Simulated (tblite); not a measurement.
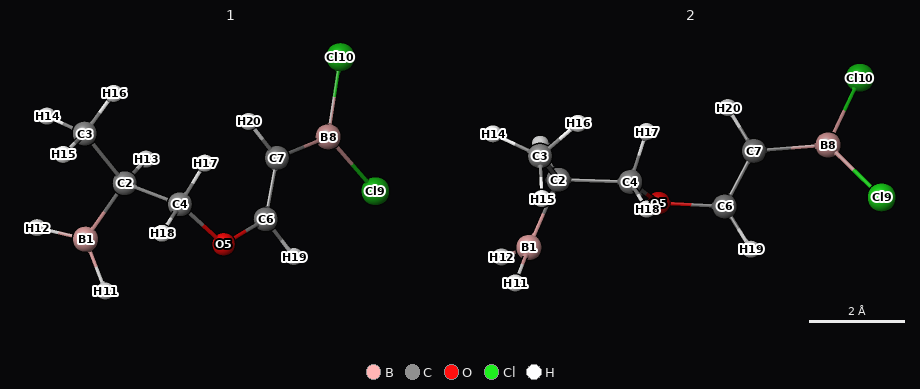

Two geometries of C₅H₁₀B₂Cl₂O, drawn at one scale. One is the start of a relaxation, the other its converged end. A ball-and-stick model, seen from a free direction.

Theory: tblite 0.8.0, GFN2-xTB geometry optimisation, gas phase. 

Question: Which of the two is the end point?

Answer: Structure 1 is the relaxed one. The atom that moves furthest after the best rigid fit is Cl9 (2.39 Å). Largest moves by element: Cl 2.39 Å, O 1.74 Å, H 1.62 Å, C 1.04 Å, B 0.94 Å. Some distances before and after: B8–Cl10 1.850 → 1.730 Å, O5–C6 1.394 → 1.324 Å, C7–B8 1.567 → 1.524 Å, B1–H11 1.204 → 1.167 Å. Bond angles that change, for instance: O5–C6–C7 114.4° → 130.0°, O5–C6–H19 123.8° → 110.1°, O5–C4–H18 113.0° → 104.8°. Groups turn about C4–O5 by about 105°, O5–C6 by about 85°, C7–B8 by about 25°. After 211 geometry steps the energy has fallen by 136.0 kJ/mol. Cost: 3.9 s on 1 thread of Arm Neoverse N1 (shared host).
